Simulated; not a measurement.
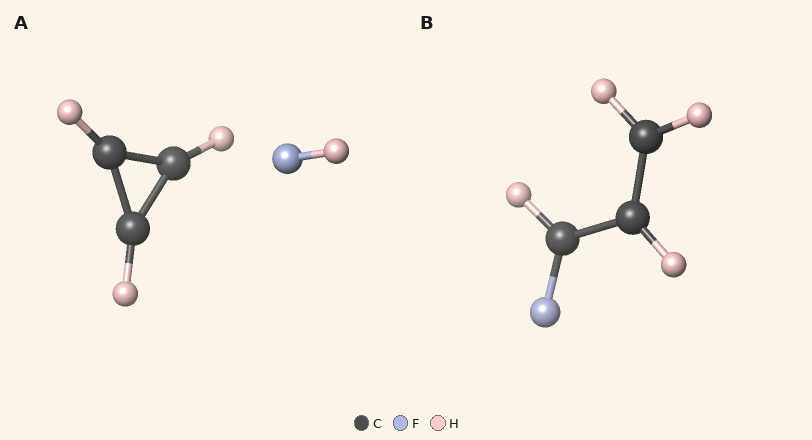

2 stationary structures of one formula. The species has charge +1 and is a spin singlet. Geometries: PBE0-D4/def2-TZVP. Electronic energies: RHF-CCSD(T) (frozen core)/def2-TZVPP, without zero-point energy. No frequency run is at hand to confirm each as a minimum. Each is one conformer, not always the lowest.

### Which structure is the most stable?

B is lowest (Cs); A lies 0.439 eV above it (Cs).

Give E(B) − E(A) in eV at these levels too: r2SCAN-D4/def2-TZVPP; PBE-D4/def2-TZVPP; ωB97M-V/def2-TZVPP; PBE0-D4/def2-TZVPP; PBE0-D4/def2-TZVP; B3LYP-D4/def2-TZVPP; RHF-CCSD(T) (frozen core)/def2-TZVPP.

```json
{"level": "r2SCAN-D4/def2-TZVPP", "E(B) − E(A) (eV)": "−0.638"}
{"level": "PBE-D4/def2-TZVPP", "E(B) − E(A) (eV)": "−0.702"}
{"level": "ωB97M-V/def2-TZVPP", "E(B) − E(A) (eV)": "−0.415"}
{"level": "PBE0-D4/def2-TZVPP", "E(B) − E(A) (eV)": "−0.538"}
{"level": "PBE0-D4/def2-TZVP", "E(B) − E(A) (eV)": "−0.574"}
{"level": "B3LYP-D4/def2-TZVPP", "E(B) − E(A) (eV)": "−0.607"}
{"level": "RHF-CCSD(T) (frozen core)/def2-TZVPP", "E(B) − E(A) (eV)": "−0.439"}
```

Time and hardware: 14 timed runs behind this (inputs of 8 atoms) needed 2.3 to 73 s of wall time each (median 4.6 s), on 2 threads of Arm Neoverse N1. Of these: PBE-D4/def2-TZVPP (2 runs), 2.3 to 2.4 s each; CCSD(T)/def2-TZVPP (2 runs), 66 to 73 s each. Each time covers all that its run computed. The hosts were shared with other jobs. The program was a development build.
